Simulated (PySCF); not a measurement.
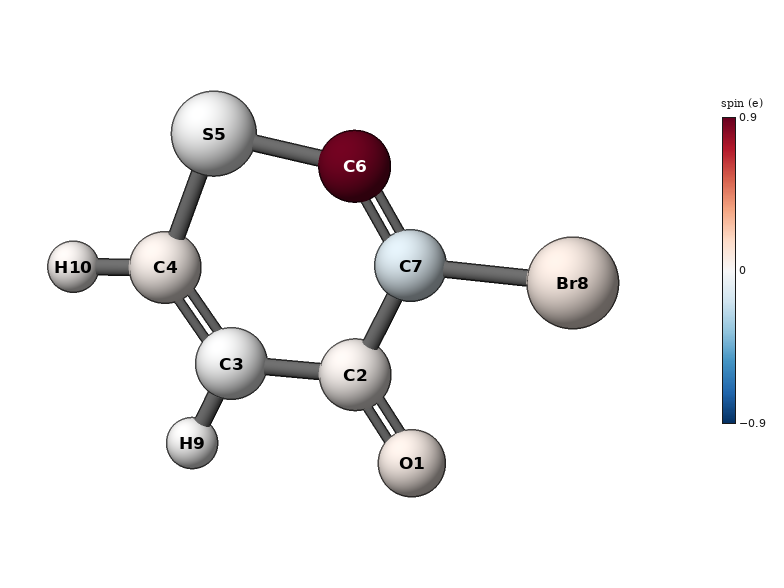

Atoms are coloured by their Mulliken spin populations. Charge 0, doublet. The computed structure is the end point of a GFN2-xTB optimisation. No frequency run is at hand to confirm it as a minimum. Method: UKS B3LYP, def2-TZVP-core on Br, pcH-1 on C H O S, non-relativistic (PySCF 2.14.0).

> Which atom carries the largest spin population?

C6 (0.88 e).

> Which atom has the lowest spin population?

C7 (−0.11 e); a negative value comes from spin polarisation.

Give the Mulliken spin populations atom by atom.

| atom | value (e) |
| --- | --- |
| O1 | 0.06 |
| C2 | 0.03 |
| C3 | 0.00 |
| C4 | 0.05 |
| S5 | −0.01 |
| C6 | 0.88 |
| C7 | −0.11 |
| Br8 | 0.07 |
| H9 | 0.01 |
| H10 | 0.02 |

Mulliken values depend strongly on the basis set. The geometry is semi-empirical. Around Br such bond lengths and angles can be off by a tenth of an ångström or more and by several degrees, and values that hang on the shape move with them.

Time and hardware: the PySCF run behind this (10 atoms in its input) took 3.2 min (wall time) on one thread of Arm Neoverse V1, with a peak memory of 1.3 GiB. The host was shared, so the time is rough.
